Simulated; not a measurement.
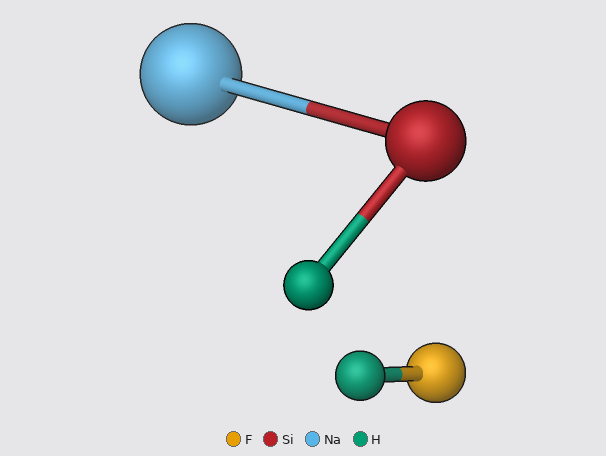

Computed geometry: PBE-D4/def2-SVP optimisation. No frequency run is at hand to confirm it as a minimum. Method: RKS PBE-D4/def2-SVP.

**Give the dipole moment at this level.**

4.72 D.

Time and hardware: the run behind this (5 atoms in its input) needed 38 s (wall time) on 2 threads of Arm Neoverse V2. The host was shared, and the program was a development build.
